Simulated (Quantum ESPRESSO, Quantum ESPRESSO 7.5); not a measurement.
# 2H-MoSSe, 1 layer: a series in the field along the normal

Wanted: a table for 2H-MoSSe, 1 layer against the field along the normal, and what can be fitted to it.

Method: plane-wave DFT, PBE, GBRV ultrasoft pseudopotentials (geometry by pw.x at PBE-D3(BJ), GBRV ultrasoft), in Quantum ESPRESSO 7.5.

### 1. Set-up

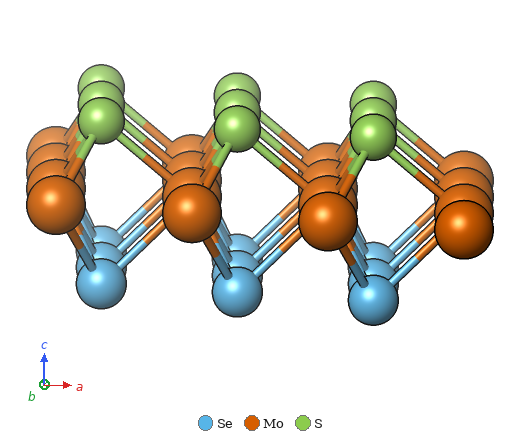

Start, viewed nearly edge on; selenium blue, molybdenum orange, sulfur green. 3×3×1 cells are drawn. Bonds to atoms that aren't drawn are left out. Some periodic images of atoms are drawn too.

The cell holds 3 atoms: 1 Se, 1 Mo and 1 S. Its edges and angles: a = 3.250 Å, b = 3.250 Å, c = 20.393 Å, α = 90.0°, β = 90.0°, γ = 120.0°. It derives from MoSSe. Vacuum lies along c.

Set-up: Cell and atoms are relaxed without a field with a D3(BJ) correction and then held. Sawtooth field with dipole correction, 17 Å of vacuum in the starting cell, Fermi-Dirac smearing of 0.002 Ry; bands along a path at each field.

Members -0.05, 0.1, -0.1, 0.2, -0.2, 0.3 and -0.3 took the same steps and show in the table alone.

This sheet is a model structure: its symmetry is held, and its stability is not tested here.

### 2. Relaxing cell and ions of the reference

What the set-up leaves free in this member is relaxed.

The input, ref.relax.in:

```
&control
  prefix = 'ref.relax'
  outdir = './out'
  pseudo_dir = './pseudo'
  nstep = 80
  forc_conv_thr = 0.0004
  calculation = 'vc-relax'
  etot_conv_thr = 1e-06
/
&system
  ibrav = 0
  nat = 3
  ntyp = 3
  ecutwfc = 50
  ecutrho = 250
  vdw_corr = 'grimme-d3'
  dftd3_version = 4
  occupations = 'smearing'
  smearing = 'fd'
  degauss = 0.004
/
&electrons
  conv_thr = 1e-09
  mixing_beta = 0.4
  electron_maxstep = 120
  mixing_mode = 'plain'
/
&ions
/
&cell
  cell_dofree = '2Dxy'
  press_conv_thr = 0.3
/
ATOMIC_SPECIES
  Se  78.9710  se_pbe_v1.uspp.F.UPF
  Mo  95.9500  mo_pbe_v1.uspp.F.UPF
  S   32.0600  s_pbe_v1.4.uspp.F.UPF
CELL_PARAMETERS angstrom
  3.25000000000000 0.00000000000000 0.00000000000000
  -1.62500000000000 2.81458256229943 0.00000000000000
  0.00000000000000 0.00000000000000 20.39307137824131
ATOMIC_POSITIONS crystal
  Se  0.333333333300 0.666666666700 0.416808230715
  Mo  0.000000000000 0.000000000000 0.505486656471
  S   0.333333333300 0.666666666700 0.583191769285
K_POINTS automatic
  12 12 1 0 0 0
```

The run is started by

```console
$ OMP_NUM_THREADS=1 mpirun -n 4 pw.x -nk 4 -in ref.relax.in > ref.relax.out
```

The program printed:

```text
Program PWSCF v.7.5 starts
[citation notice left out]

     Parallel version (MPI & OpenMP), running on       4 processor cores
     Number of MPI processes:                 4
     Threads/MPI process:                     1

     MPI processes distributed on     1 nodes
[...]
Current dimensions of program PWSCF are:
     Max number of different atomic species (ntypx) = 10
     Max number of k-points (npk) =  40000
     Max angular momentum in pseudopotentials (lmaxx) =  4
     Message from routine setup:
     using ibrav=0 with symmetry is DISCOURAGED, use correct ibrav instead

     K-points division:     npool     =       4
     Subspace diagonalization in iterative solution of the eigenvalue problem:
     a serial algorithm will be used

     G-vector sticks info
     --------------------
     sticks:   dense  smooth     PW     G-vecs:    dense   smooth      PW
     Sum         649     511    163                84205    60107    9917

     Using Slab Decomposition

     bravais-lattice index     =            0
     lattice parameter (alat)  =       6.1416  a.u.
     unit-cell volume          =    1258.8576 (a.u.)^3
     number of atoms/cell      =            3
     number of atomic types    =            3
     number of electrons       =        26.00
     number of Kohn-Sham states=           17
     kinetic-energy cutoff     =      50.0000  Ry
     charge density cutoff     =     250.0000  Ry
     scf convergence threshold =      1.0E-09
     mixing beta               =       0.4000
     number of iterations used =            8  plain     mixing
     energy convergence thresh.=      1.0E-06
     force convergence thresh. =      4.0E-04
     press convergence thresh. =      3.0E-01
     Exchange-correlation=  SLA  PW   PBX  PBC
                           (   1   4   3   4   0   0   0)
     nstep                     =           80

     celldm(1)=   6.141610  celldm(2)=   0.000000  celldm(3)=   0.000000
     celldm(4)=   0.000000  celldm(5)=   0.000000  celldm(6)=   0.000000

     crystal axes: (cart. coord. in units of alat)
               a(1) = (   1.000000   0.000000   0.000000 )
               a(2) = (  -0.500000   0.866025   0.000000 )
               a(3) = (   0.000000   0.000000   6.274791 )

     reciprocal axes: (cart. coord. in units 2 pi/alat)
               b(1) = (  1.000000  0.577350 -0.000000 )
               b(2) = (  0.000000  1.154701  0.000000 )
               b(3) = (  0.000000 -0.000000  0.159368 )

     PseudoPot. # 1 for Se read from file:
     ./pseudo/se_pbe_v1.uspp.F.UPF
     Pseudo is Ultrasoft + core correction, Zval =  6.0
     Generated by new atomic code, or converted to UPF format
     Using radial grid of  877 points,  6 beta functions with:
                l(1) =   0
                l(2) =   0
                l(3) =   1
                l(4) =   1
                l(5) =   2
                l(6) =   2
     Q(r) pseudized with  8 coefficients,  rinner =    1.300   1.300   1.300
                                                       1.300   1.300

     PseudoPot. # 2 for Mo read from file:
     ./pseudo/mo_pbe_v1.uspp.F.UPF
     Pseudo is Ultrasoft + core correction, Zval = 14.0
     Generated by new atomic code, or converted to UPF format
     Using radial grid of  889 points,  6 beta functions with:
                l(1) =   0
                l(2) =   0
                l(3) =   1
                l(4) =   1
                l(5) =   2
                l(6) =   2
     Q(r) pseudized with  6 coefficients,  rinner =    1.000   1.000   1.000
                                                       1.000   1.000

     PseudoPot. # 3 for S  read from file:
     ./pseudo/s_pbe_v1.4.uspp.F.UPF
     Pseudo is Ultrasoft + core correction, Zval =  6.0
     Generated by new atomic code, or converted to UPF format
     Using radial grid of  907 points,  6 beta functions with:
                l(1) =   0
                l(2) =   0
                l(3) =   1
                l(4) =   1
                l(5) =   2
                l(6) =   2
     Q(r) pseudized with  8 coefficients,  rinner =    1.300   1.300   1.300
                                                       1.300   1.300

     atomic species   valence    mass     pseudopotential
     Se                6.00    78.97100     Se( 1.00)
     Mo               14.00    95.95000     Mo( 1.00)
     S                 6.00    32.06000     S ( 1.00)

      6 Sym. Ops. (no inversion) found

   Cartesian axes

     site n.     atom                  positions (alat units)
         1        Se     tau(   1) = (  -0.0000000   0.5773503   2.6153846  )
         2        Mo     tau(   2) = (   0.0000000   0.0000000   3.1718232  )
         3        S      tau(   3) = (  -0.0000000   0.5773503   3.6594066  )

     --------------------------------------------
     DFT-D3 Dispersion Correction (3-body terms):
     --------------------------------------------
       Reference C6 values for interpolation:

         atom   Coordination number   C6
         S          0.000           268.01
         S          0.995           261.99
         S          1.990           251.62
         Se         0.000           427.35
         Se         0.990           427.57
         Se         1.981           421.05
         Mo         0.000          1691.79
         Mo         1.942          1004.01
         Mo        11.056           674.22

       Values used:

         atom   Coordination number  R0_AB[au]  C6      C8
         Se         4.065            3.332    421.05  29958.36
         Mo         9.346            3.547    674.22  77634.20
         S          3.467            3.128    251.62  12327.25

         Molecular C6 ( Ry / a.u.^6 ) =      3883.02

     number of k points=    19  Fermi-Dirac smearing, width (Ry)=  0.0040
                       cart. coord. in units 2pi/alat
        k(    1) = (   0.0000000   0.0000000   0.0000000), wk =   0.0138889
        k(    2) = (   0.0000000   0.0962250   0.0000000), wk =   0.0833333
        k(    3) = (   0.0000000   0.1924501   0.0000000), wk =   0.0833333
        k(    4) = (   0.0000000   0.2886751   0.0000000), wk =   0.0833333
        k(    5) = (   0.0000000   0.3849002   0.0000000), wk =   0.0833333
        k(    6) = (   0.0000000   0.4811252   0.0000000), wk =   0.0833333
        k(    7) = (   0.0000000  -0.5773503   0.0000000), wk =   0.0416667
        k(    8) = (   0.0833333   0.1443376   0.0000000), wk =   0.0833333
        k(    9) = (   0.0833333   0.2405626   0.0000000), wk =   0.1666667
        k(   10) = (   0.0833333   0.3367877   0.0000000), wk =   0.1666667
[...]
negative rho (up, down):  2.551E-03 0.000E+00

[...]
End of self-consistent calculation

[...]
the Fermi energy is     0.1224 ev

!    total energy              =    -207.28337618 Ry
     estimated scf accuracy    <          3.6E-10 Ry
     smearing contrib. (-TS)   =      -0.00000000 Ry
     internal energy E=F+TS    =    -207.28337617 Ry

     The total energy is F=E-TS. E is the sum of the following terms:
     one-electron contribution =   -1098.40516788 Ry
     hartree contribution      =     549.98088658 Ry
     xc contribution           =     -57.53709906 Ry
     ewald contribution        =     398.74975488 Ry
     DFT-D3 Dispersion         =      -0.07175069 Ry

     convergence has been achieved in   9 iterations

     negative rho (up, down):  2.551E-03 0.000E+00

     Forces acting on atoms (cartesian axes, Ry/au):

     atom    1 type  1   force =     0.00000000    0.00000000    0.01307389
     atom    2 type  2   force =    -0.00000000   -0.00000000    0.00067773
     atom    3 type  3   force =    -0.00000000   -0.00000000   -0.01375162

     Total force =     0.018987     Total SCF correction =     0.000066

     Computing stress (Cartesian axis) and pressure

     negative rho (up, down):  2.551E-03 0.000E+00
          total   stress  (Ry/bohr**3)                   (kbar)     P=       -6.97
  -0.00003725   0.00000000   0.00000000           -5.48        0.00        0.00
  -0.00000000  -0.00003725   0.00000000           -0.00       -5.48        0.00
   0.00000000   0.00000000  -0.00006757            0.00        0.00       -9.94

     Energy error            =      3.6E-03 Ry
     Gradient error          =      1.4E-02 Ry/Bohr
     Cell gradient error     =      5.5E+00 kbar

     number of scf cycles    =   3
     number of bfgs steps    =   2

     enthalpy           old  =    -207.2797267030 Ry
     enthalpy           new  =    -207.2833761764 Ry

     CASE: enthalpy          _new < enthalpy          _old

     new trust radius        =       0.0376237358 bohr
     new conv_thr            =       0.0000000003 Ry

     new unit-cell volume =   1234.39011 a.u.^3 (   182.91774 Ang^3 )
     density =      1.87899 g/cm^3

CELL_PARAMETERS (angstrom)
   3.218261139  -0.000000000   0.000000000
  -1.609130570   2.787095902   0.000000000
   0.000000000   0.000000000  20.393071378

ATOMIC_POSITIONS (crystal)
Se               0.3333333333        0.6666666667        0.4210665472
Mo               0.0000000000        0.0000000000        0.5046607913
S                0.3333333333        0.6666666667        0.5797593180

[...]
NEW-OLD atomic charge density approx. for the potential
     New effective cutoffs (rho, wfc):  254.58   50.96

     negative rho (up, down):  2.511E-03 0.000E+00

     total cpu time spent up to now is       66.8 secs

     per-process dynamical memory:    83.6 Mb

[...]
!    total energy              =    -207.28393639 Ry
[...]
Total force =     0.002800     Total SCF correction =     0.000038
[...]
number of bfgs steps    =   3
[...]
new trust radius        =       0.0038390963 bohr
[...]
!    total energy              =    -207.28394285 Ry
[...]
Total force =     0.000339     Total SCF correction =     0.000031
[...]
number of bfgs steps    =   4
[...]
new trust radius        =       0.0004459558 bohr
[...]
!    total energy              =    -207.28394328 Ry
[...]
Total force =     0.000181     Total SCF correction =     0.000001
[...]
number of bfgs steps    =   5
[...]
new trust radius        =       0.0004905514 bohr
[...]
!    total energy              =    -207.28394363 Ry
[...]
Total force =     0.000224     Total SCF correction =     0.000006
[...]
Self-consistent Calculation

     iteration #  1     ecut=    50.00 Ry     beta= 0.40
     Davidson diagonalization with overlap
     ethr =  1.00E-06,  avg # of iterations = 13.4

     negative rho (up, down):  2.723E-03 0.000E+00

     total cpu time spent up to now is      141.2 secs

     total energy              =    -207.20869537 Ry
     estimated scf accuracy    <       0.21541422 Ry

[...]
iteration # 14     ecut=    50.00 Ry     beta= 0.40
[...]
negative rho (up, down):  2.710E-03 0.000E+00

[...]
End of self-consistent calculation

          k = 0.0000 0.0000 0.0000 (  7311 PWs)   bands (ev):

   -61.4917 -35.6500 -35.4324 -35.4324 -14.9682 -13.6616  -6.2175  -3.1033
    -3.1033  -2.6572  -1.8190  -1.8190  -0.7537   2.2119   2.2119   2.5547
     2.5547

          k = 0.0000 0.0972 0.0000 (  7308 PWs)   bands (ev):

   -61.4896 -35.6454 -35.4551 -35.4376 -14.8670 -13.6113  -6.0981  -3.3848
    -3.0239  -2.8474  -1.9563  -1.7543  -0.7803   2.0286   2.1456   2.2943
     2.4957

          k = 0.0000 0.1943 0.0000 (  7332 PWs)   bands (ev):

   -61.4837 -35.6330 -35.5166 -35.4517 -14.5771 -13.4682  -5.7882  -3.9554
    -3.3669  -2.8866  -2.1858  -1.8160  -0.9652   1.4780   1.9459   2.0450
     2.7874

          k = 0.0000 0.2915 0.0000 (  7366 PWs)   bands (ev):

   -61.4756 -35.6160 -35.5997 -35.4709 -14.1429 -13.2574  -5.5184  -4.4768
    -4.0621  -3.0388  -2.1145  -2.0561  -1.3571   1.2589   1.7209   2.2052
     3.1490

          k = 0.0000 0.3887 0.0000 (  7390 PWs)   bands (ev):

   -61.4675 -35.6817 -35.5988 -35.4900 -13.6475 -13.0239  -5.7688  -4.8544
    -4.5078  -3.3402  -2.4001  -1.7106  -1.6024   1.4220   1.5238   2.6473
     3.4045

          k = 0.0000 0.4859 0.0000 (  7396 PWs)   bands (ev):

   -61.4616 -35.7411 -35.5863 -35.5039 -13.2289 -12.8320  -6.2482  -5.3462
    -4.5568  -3.5592  -2.5564  -1.4622  -1.4488   1.4883   1.7277   2.9742
     3.5375

[...]
the Fermi energy is     0.1516 ev

!    total energy              =    -207.28393783 Ry
     estimated scf accuracy    <          5.1E-12 Ry
     smearing contrib. (-TS)   =      -0.00000000 Ry
     internal energy E=F+TS    =    -207.28393783 Ry

     The total energy is F=E-TS. E is the sum of the following terms:
     one-electron contribution =   -1108.01208991 Ry
     hartree contribution      =     554.79969444 Ry
     xc contribution           =     -57.57598056 Ry
     ewald contribution        =     403.57685804 Ry
     DFT-D3 Dispersion         =      -0.07241985 Ry

     convergence has been achieved in  14 iterations

     negative rho (up, down):  2.710E-03 0.000E+00

     Forces acting on atoms (cartesian axes, Ry/au):

     atom    1 type  1   force =    -0.00000000   -0.00000000   -0.00002445
     atom    2 type  2   force =    -0.00000000   -0.00000000   -0.00016334
     atom    3 type  3   force =    -0.00000000   -0.00000000    0.00018779

     Total force =     0.000250     Total SCF correction =     0.000005

     Computing stress (Cartesian axis) and pressure

     negative rho (up, down):  2.710E-03 0.000E+00
          total   stress  (Ry/bohr**3)                   (kbar)     P=       -0.20
  -0.00000181  -0.00000000   0.00000000           -0.27       -0.00        0.00
  -0.00000000  -0.00000181   0.00000000           -0.00       -0.27        0.00
   0.00000000   0.00000000  -0.00000036            0.00        0.00       -0.05

[...]
=------------------------------------------------------------------------------=
   JOB DONE.
=------------------------------------------------------------------------------=
[...]
```

Run time: 2.8 min. Hardware: 4 MPI ranks of Arm Neoverse V1, shared host; peak memory 0.69 GiB.

The steps of the relaxation:

```csv
step,energy less that of the first step (eV),largest force (eV/Å),volume (Å³)
1,0.0000,1.5485,186.54
2,-0.0789,0.9997,185.29
3,-0.1286,0.3536,183.83
4,-0.1362,0.0552,182.92
5,-0.1363,0.0064,182.96
6,-0.1363,0.0036,182.94
7,-0.1363,0.0045,182.92
8,-0.1362,0.0048,182.92
```

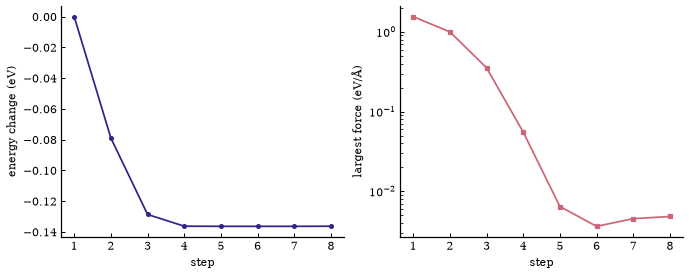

Energy and largest force along the relaxation.

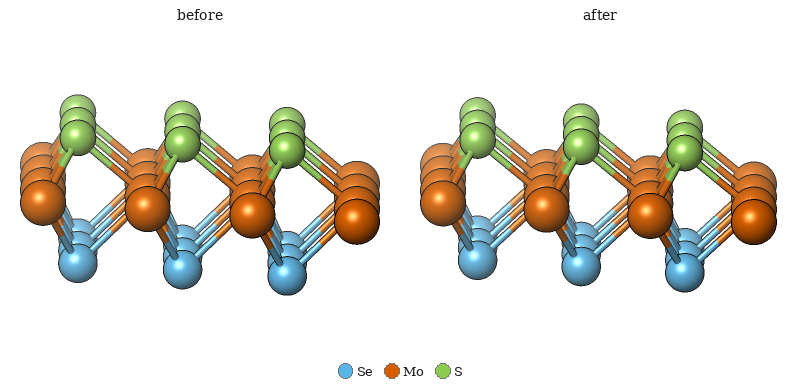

Before and after, at one scale. Bonds to atoms that aren't drawn are left out.

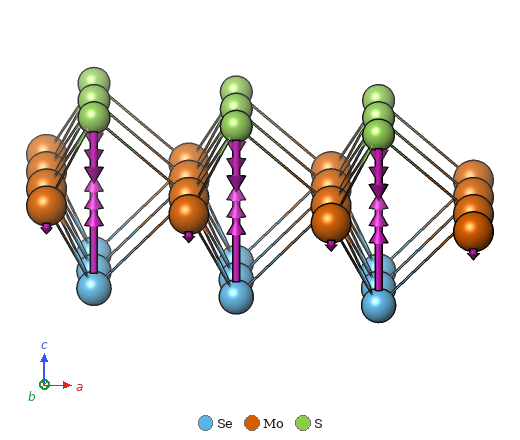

Displacements in the relaxation, exaggerated, measured against the changing cell; the longest in the cell stands for 0.08 Å. Bonds to atoms that aren't drawn are left out. 3×3×1 cells are drawn. Some periodic images of atoms are drawn too.

```csv
cell as run,before,after,change
a (Å),3.250,3.218,-1.0 %
b (Å),3.250,3.218,-1.0 %
```

The atoms that moved most (Å, along periodic axes as changes of fractional coordinates times the final cell, across vacuum about the mean position):

```csv
atom,dx,dy,dz,length
Se1,0.000,0.000,0.085,0.085
S3,0.000,0.000,-0.069,0.069
Mo2,0.000,0.000,-0.016,0.016
```

The relaxed structure:

```
Se Mo S
1.0
     3.21824    0.00000    0.00000
    -1.60912    2.78708    0.00000
     0.00000    0.00000   20.39307
Se Mo S
1 1 1
Cartesian
  0.0000 1.8581 8.5845
  0.0000 0.0000 10.2928
  0.0000 1.8581 11.8242
```

 The last row is no step: it is a fresh SCF in the final cell with a new plane-wave basis, +0 meV from the row before.

Read from the output:

* free energy: -2820.2416 eV
* Fermi energy: 0.1516 eV

(Continued in part 2 of 4.)

[Logs are printed without paths, hosts, clocks, repeated set-up lines and the standing remarks that a program may print on its own settings, such as how far it seeks lower states.]

[Hosts, paths, dates, database ids (printed as entryN), source tags and the programs' standing remarks are cut or masked in the printed files.]

[Maps of the electrostatic potential energy from the unnamed code leave out the sawtooth potential of an applied field or a dipole correction, so their vacuum need not be flat; planar profiles and work functions include it.]
